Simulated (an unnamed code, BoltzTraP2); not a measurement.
**Strain and the band edges of Na3SeF (invented, antiperovskite type)**

Wanted: volume and shear deformation potentials of Na3SeF (invented, antiperovskite type), with elastic constants from the same runs. The cell was relaxed beforehand at this level; its volume lies 33.3 % under that of the starting entry.

Program: the unnamed code. Level of theory: DFT LDA, scalar-relativistic, plane waves, PAW. Results are calculated unless marked as measured.

### Step 1. The starting structure

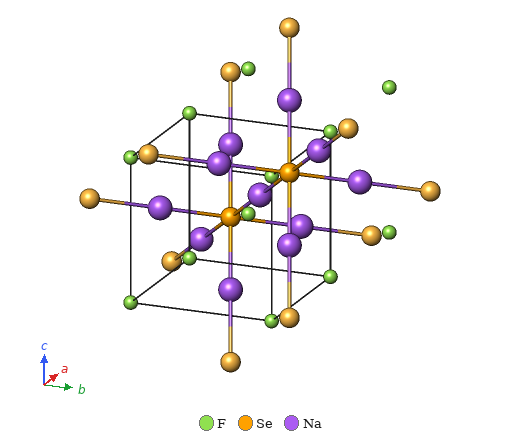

The starting structure, seen from a free direction (fluorine green, selenium orange, sodium purple). 2×1×1 cells are drawn. Some periodic images of atoms are drawn too.

### Step 2. Tight relaxation

The runs that follow take small differences, which need a base closer to rest than an ordinary relaxation gives.

The input, input.yaml:

```yaml
crystal:
  lattice:
    - [5.2419783621, 0.0, 0.0]
    - [0.0, 5.2419783621, 0.0]
    - [0.0, 0.0, 5.2419783621]
  atoms:
    - { symbol: F, position: [0.0, 0.0, 0.0] }
    - { symbol: Se, position: [0.5, 0.5, 0.5] }
    - { symbol: Na, position: [0.5, 0.5, 0.0] }
    - { symbol: Na, position: [0.5, 0.0, 0.5] }
    - { symbol: Na, position: [0.0, 0.5, 0.5] }
kpoints:
  mp_grid: { grid: [6, 6, 6] }
hamiltonian:
  xc: lda
scf:
  occupations: { method: fixed }
output:
  forces: true
  stress: true
  eigenvalues: true
  write_density: true
  write_potential: true
  elf: true
  volumetric_format: npy
relax:
  adjacent_minimum: "off"
  f_tol: 0.001
  max_steps: 60
  cell: { stress_tol: 0.01 }
```

Command:

```console
$ dft run input.yaml --threads 4 --pin off --max-ram 9216MiB --backend cpu --events-out ev --progress --plain --runs-dir out
```

Numbers of over 12 decimals in the logs are rounded to 6 here.

The program printed:

```text
Engine: dft, aarch64-unknown-linux-gnu
Pseudopotentials: kind: paw
Pseudopotential: F, paw, valence charge 7, recommended cutoff 420 eV (normal), F.paw
Pseudopotential: Se, paw, valence charge 16, recommended cutoff 420 eV (normal), Se.paw
Pseudopotential: Na, paw, valence charge 9, recommended cutoff 420 eV (normal), Na.paw
Functional definition: SPW92
  exchange = slater_x
  correlation = pw_c
[...]
cell:  # Å, volume = 144.0408 Å³
    - [5.2419783621, 0.0, 0.0]
    - [0.0, 5.2419783621, 0.0]
    - [0.0, 0.0, 5.2419783621]
  atoms:
    - { symbol: F, position: [0.0, 0.0, 0.0] }
    - { symbol: Se, position: [0.5, 0.5, 0.5] }
    - { symbol: Na, position: [0.5, 0.5, 0.0] }
    - { symbol: Na, position: [0.5, 0.0, 0.5] }
    - { symbol: Na, position: [0.0, 0.5, 0.5] }
[key lines of the parts left out:]
SCF converged after 6 iterations
Free energy (F): -10579.821442 eV
Fermi energy:    -0.051898 eV
P = ⅓ Tr σ = 0.0031 GPa (0.031 kbar)
```

Run time: 2.6 s. Hardware: 4 threads of Arm Neoverse V2, shared host; peak memory 0.45 GiB.

Little changed from the start: no atom moved by 0.005 Å and no cell edge by 0.1 %.

Numbers from this step:

```yaml
free_energy: -10579.8214 eV
pressure: 0.003061 GPa
energy_per_atom: -2115.9643 eV
volume_per_atom: 28.81 Å³
vbm_k: 0, 0, 0
cbm_k: 0, 0, 0
gap_on_the_ground_state_mesh: 2.333 eV
direct_gap_on_the_ground_state_mesh: 2.333 eV
```

### Step 3. Effective masses

Central differences along 13 directions give the curvature at each extremum. Two step lengths are used, which the caption names.

input.yaml, the sections that differ from step 2:

```yaml
scf:
  occupations: { method: gaussian, width: 0.01 }
  n_extra_bands: 11
output:
  eigenvalues: true
  eigenstates:
    kpoints:
      - [0.0, 0.0, 0.0]
      - [0.006674294, 0.0, 0.0]
      - [0.0, 0.006674294, 0.0]
      - [0.0, 0.0, 0.006674294]
      - [0.004719439, 0.004719439, 0.0]
      - [0.004719439, -0.004719439, 0.0]
      - [0.004719439, 0.0, 0.004719439]
      - [0.004719439, 0.0, -0.004719439]
      [... 98 more points cut here ...]
checkpoint:
  read: start.run
  write: ck
  compress: false
  write_wavefunctions: false
  write_every: 100000
# crystal, kpoints, hamiltonian: as in step 2
# relax: removed
```

The program printed:

```text
[...]
Crystal: 5 atoms, lattice volume = 144.041 Å³
Basis set: ecut = 420 eV, 2801 PW (Γ)
Bands: 36, of which v1, the nominal top of the filled ones, is band 25 counted from 1 (24 counted from 0)
Symmetry: 48 space group operations
[...]
k-points: 20 of 216
[...]
--- Band table (eV; the first three rows and the last of 20) ---
  k-point 0: bands = [... 21 lower, -0.5458, -0.0519, -0.0519, -0.0519, 2.2807, 5.7082, 5.7082, 8.4823, ... 7 higher]
  k-point 1: bands = [... 21 lower, -0.5113, -0.1958, -0.0809, -0.0809, 2.6230, 5.7331, 5.8619, 7.6854, ... 7 higher]
  k-point 2: bands = [... 21 lower, -0.4190, -0.3467, -0.1612, -0.1612, 3.3600, 5.3659, 6.3169, 7.0956, ... 7 higher]
  k-point 19: bands = [... 21 lower, -0.9016, -0.3468, -0.3468, -0.3468, 5.0155, 5.0155, 5.0155, 7.5410, ... 7 higher]
[key lines of the parts left out:]
SCF converged after 2 iterations
Free energy (F): -10579.821442 eV
Fermi energy:    1.114420 eV
```

Elapsed: 4.7 s, on 4 threads; peak memory 0.53 GiB; 18 s of CPU time.

This step gave:

| Quantity | Value |
| --- | --- |
| gap | 2.333 eV |
| least direct gap at the extrema | 2.333 eV |

Principal masses from central differences at 0.008 and 0.03 1/Å; none where several bands meet, where no mass tensor could be fitted or where the gap at the point is too small for a parabola. Band extrema:

```csv
band,point,k1,k2,k3,valleys in the zone,degeneracy,E - E_VBM (eV),direct gap there (eV),m1 (m_e),m2 (m_e),m3 (m_e),DOS mass of one valley (m_e),conductivity mass (m_e),non-parabolicity (1/eV)
conduction,Γ,0,0,0,1,1,2.333,2.333,0.392,0.392,0.392,0.392,0.392,-
valence,Γ,0,0,0,1,3,0,2.333,-,-,-,-,-,-
```

The refined gap is 2.333 eV, within a few meV of the value on the ground-state mesh. The valence top is threefold here, which spin–orbit coupling would split.

### Step 4. Strained cell: uniform, +0.5 %

Uniform scaling of the cell gives the volume potentials and the stiffness against it.

The cell differs from the one that the last finished run ended in (a 5.242 → 5.268 Å, b 5.242 → 5.268 Å, c 5.242 → 5.268 Å).

The input, input.yaml:

```yaml
crystal:
  lattice:
    - [5.2681882539, 0.0, 0.0]
    - [0.0, 5.2681882539, 0.0]
    - [0.0, 0.0, 5.2681882539]
  atoms:
    - { symbol: F, position: [0.0, 0.0, 0.0] }
    - { symbol: Se, position: [0.5, 0.5, 0.5] }
    - { symbol: Na, position: [0.5, 0.5, 0.0] }
    - { symbol: Na, position: [0.5, 0.0, 0.5] }
    - { symbol: Na, position: [0.0, 0.5, 0.5] }
kpoints:
  mp_grid: { grid: [4, 4, 4] }
hamiltonian:
  xc: lda
scf:
  occupations: { method: gaussian, width: 0.01 }
  n_extra_bands: 9
output:
  forces: true
  stress: true
  eigenvalues: true
  eigenstates: { kpoints: [[0.0, 0.0, 0.0], [0.0, 0.0, 0.0]] }
  write_potential: true
  volumetric_format: npy
```

The program printed:

```text
[...]
Crystal: 5 atoms, lattice volume = 146.212 Å³
Basis set: ecut = 420 eV, 2897 PW (Γ)
Bands: 34, of which v1, the nominal top of the filled ones, is band 25 counted from 1 (24 counted from 0)
Symmetry: 48 space group operations
[...]
k-points: 10 of 64
[...]
k-point 0: bands = [... 21 lower, -0.6051, -0.1151, -0.1151, -0.1151, 2.1913, 5.5961, 5.5961, 8.3492, ... 5 higher]
  k-point 1: bands = [... 21 lower, -0.5320, -0.3345, -0.1759, -0.1759, 2.8694, 5.5124, 5.9363, 7.2379, ... 5 higher]
  k-point 2: bands = [... 21 lower, -0.4006, -0.4006, -0.2956, -0.2956, 3.8368, 4.7233, 6.7812, 6.7812, ... 5 higher]
  k-point 9: bands = [... 21 lower, -0.9638, -0.3923, -0.3923, -0.3923, 4.9208, 4.9208, 4.9208, 7.4327, ... 5 higher]
[key lines of the parts left out:]
SCF converged after 8 iterations
Free energy (F): -10579.818861 eV
Fermi energy:    1.038116 eV
P = ⅓ Tr σ = -0.2726 GPa (-2.726 kbar)
```

Elapsed: 1 s, on 4 threads; peak memory 0.4 GiB; 3.3 s of CPU time.

A gap read on the k-mesh alone can miss the band edges.

From the run's Fermi level; bands 1 to 25 are filled. Levels at the listed points:

| k1 | k2 | k3 | band 23 (eV) | band 24 (eV) | band 25 (eV) | band 26 (eV) | band 27 (eV) | band 28 (eV) |
| --- | --- | --- | --- | --- | --- | --- | --- | --- |
| 0 | 0 | 0 | -1.153 | -1.153 | -1.153 | 1.153 | 4.558 | 4.558 |
| 0 | 0 | 0 | -1.153 | -1.153 | -1.153 | 1.153 | 4.558 | 4.558 |

The pressure is -0.27 GPa.

### Step 5. Strained cell: uniform, -0.5 %

The opposite sign, so that central differences cancel the even orders.

The cell differs from the one that the last finished run ended in (a 5.268 → 5.216 Å, b 5.268 → 5.216 Å, c 5.268 → 5.216 Å).

Changes to input.yaml since step 4:

```diff
@@ -2,5 +2,5 @@
   lattice:
-    - [5.2681882539, 0.0, 0.0]
-    - [0.0, 5.2681882539, 0.0]
-    - [0.0, 0.0, 5.2681882539]
+    - [5.2157684703, 0.0, 0.0]
+    - [0.0, 5.2157684703, 0.0]
+    - [0.0, 0.0, 5.2157684703]
   atoms:
```

The program printed:

```text
[...]
Crystal: 5 atoms, lattice volume = 141.891 Å³
Basis set: ecut = 420 eV, 2777 PW (Γ)
Bands: 34, of which v1, the nominal top of the filled ones, is band 25 counted from 1 (24 counted from 0)
Symmetry: 48 space group operations
[...]
k-points: 10 of 64
[...]
k-point 0: bands = [... 21 lower, -0.4846, 0.0142, 0.0142, 0.0142, 2.3724, 5.8225, 5.8225, 8.5896, ... 5 higher]
  k-point 1: bands = [... 21 lower, -0.4075, -0.2340, -0.0514, -0.0514, 3.0693, 5.7459, 6.1716, 7.4612, ... 5 higher]
  k-point 2: bands = [... 21 lower, -0.2482, -0.2482, -0.1990, -0.1990, 4.0690, 4.9371, 6.9963, 6.9963, ... 5 higher]
  k-point 9: bands = [... 21 lower, -0.8357, -0.3008, -0.3008, -0.3008, 5.1124, 5.1124, 5.1124, 7.6513, ... 5 higher]
[key lines of the parts left out:]
SCF converged after 8 iterations
Free energy (F): -10579.818758 eV
Fermi energy:    1.193326 eV
P = ⅓ Tr σ = 0.3020 GPa (3.020 kbar)
```

Elapsed: 1 s, on 4 threads; peak memory 0.4 GiB.

From the run's Fermi level; bands 1 to 25 are filled. Levels at the listed points:

| k1 | k2 | k3 | band 23 (eV) | band 24 (eV) | band 25 (eV) | band 26 (eV) | band 27 (eV) | band 28 (eV) |
| --- | --- | --- | --- | --- | --- | --- | --- | --- |
| 0 | 0 | 0 | -1.179 | -1.179 | -1.179 | 1.179 | 4.629 | 4.629 |
| 0 | 0 | 0 | -1.179 | -1.179 | -1.179 | 1.179 | 4.629 | 4.629 |

The pressure is 0.30 GPa.

The run ends at a pressure of 0.30 GPa.

### Step 6. Strained cell: along z, +0.5 %

A stretch along z lowers the symmetry: it can split degenerate edges and shift valleys on the z axis against those on x and y.

The cell differs from the one that the last finished run ended in (a 5.216 → 5.242 Å, b 5.216 → 5.242 Å, c 5.216 → 5.268 Å).

Changes to input.yaml since step 5:

```diff
@@ -2,5 +2,5 @@
   lattice:
-    - [5.2157684703, 0.0, 0.0]
-    - [0.0, 5.2157684703, 0.0]
-    - [0.0, 0.0, 5.2157684703]
+    - [5.2419783621, 0.0, 0.0]
+    - [0.0, 5.2419783621, 0.0]
+    - [0.0, 0.0, 5.2681882539]
   atoms:
```

The program printed:

```text
[...]
Crystal: 5 atoms, lattice volume = 144.761 Å³
Basis set: ecut = 420 eV, 2833 PW (Γ)
Bands: 34, of which v1, the nominal top of the filled ones, is band 25 counted from 1 (24 counted from 0)
Symmetry: 16 space group operations
[...]
k-points: 18 of 64
[...]
k-point 0: bands = [... 21 lower, -0.5619, -0.0736, -0.0726, -0.0726, 2.2508, 5.6492, 5.6926, 8.4230, ... 5 higher]
  k-point 1: bands = [... 21 lower, -0.4881, -0.3010, -0.1354, -0.1354, 2.9322, 5.5721, 6.0332, 7.3214, ... 5 higher]
  k-point 2: bands = [... 21 lower, -0.3488, -0.3488, -0.2634, -0.2634, 3.9028, 4.7908, 6.8665, 6.8665, ... 5 higher]
  k-point 17: bands = [... 21 lower, -0.9156, -0.3627, -0.3627, -0.3616, 4.9679, 4.9918, 4.9918, 7.5046, ... 5 higher]
[key lines of the parts left out:]
SCF converged after 8 iterations
Free energy (F): -10579.820201 eV
Fermi energy:    1.089105 eV
P = ⅓ Tr σ = -0.0884 GPa (-0.884 kbar)
```

Elapsed: 1.5 s, on 4 threads; peak memory 0.43 GiB; 5.1 s of CPU time.

From the run's Fermi level; bands 1 to 25 are filled. Levels at the listed points:

```
k1  k2  k3  band 23 (eV)  band 24 (eV)  band 25 (eV)  band 26 (eV)  band 27 (eV)  band 28 (eV)
 0   0   0        -1.163        -1.162        -1.162         1.162          4.56         4.604
 0   0   0        -1.163        -1.162        -1.162         1.162          4.56         4.604
```

At this level the gap is 2.32 eV on the k-mesh of the self-consistent run, which can miss the band edges.

### Step 7. Strained cell: along z, -0.5 %

The opposite sign, so that central differences cancel the even orders.

The cell differs from the one that the last finished run ended in (c 5.268 → 5.216 Å).

Changes to input.yaml since step 6:

```diff
@@ -4,3 +4,3 @@
     - [0.0, 5.2419783621, 0.0]
-    - [0.0, 0.0, 5.2681882539]
+    - [0.0, 0.0, 5.2157684703]
   atoms:
```

The program printed:

```text
[...]
Crystal: 5 atoms, lattice volume = 143.321 Å³
Basis set: ecut = 420 eV, 2801 PW (Γ)
Bands: 34, of which v1, the nominal top of the filled ones, is band 25 counted from 1 (24 counted from 0)
Symmetry: 16 space group operations
[...]
k-points: 18 of 64
[...]
k-point 0: bands = [... 21 lower, -0.5183, -0.0303, -0.0303, -0.0292, 2.3111, 5.7243, 5.7684, 8.5029, ... 5 higher]
  k-point 1: bands = [... 21 lower, -0.4520, -0.2689, -0.0946, -0.0946, 3.0045, 5.6845, 6.0729, 7.3760, ... 5 higher]
  k-point 2: bands = [... 21 lower, -0.3020, -0.3020, -0.2322, -0.2322, 4.0010, 4.8675, 6.9092, 6.9092, ... 5 higher]
  k-point 17: bands = [... 21 lower, -0.8760, -0.3325, -0.3312, -0.3312, 5.0397, 5.0397, 5.0637, 7.5775, ... 5 higher]
[key lines of the parts left out:]
SCF converged after 8 iterations
Free energy (F): -10579.820120 eV
Fermi energy:    1.140994 eV
P = ⅓ Tr σ = 0.1030 GPa (1.030 kbar)
```

It took 1.5 s on 4 threads; peak memory 0.43 GiB.

From the run's Fermi level; bands 1 to 25 are filled. Levels at the listed points:

```
k1  k2  k3  band 23 (eV)  band 24 (eV)  band 25 (eV)  band 26 (eV)  band 27 (eV)  band 28 (eV)
 0   0   0        -1.171        -1.171         -1.17          1.17         4.583         4.627
 0   0   0        -1.171        -1.171         -1.17          1.17         4.583         4.627
```

The run ends at a pressure of 0.10 GPa.

(Continued in part 2 of 2.)

[Launcher and loader lines and one remark on files are left out of these logs.]

[Logs are printed without paths, hosts, clocks, repeated set-up lines and the standing remarks that a program may print on its own settings, such as how far it seeks lower states.]

[Hosts, paths, dates, database ids (printed as entryN), source tags and the programs' standing remarks are cut or masked in the printed files.]
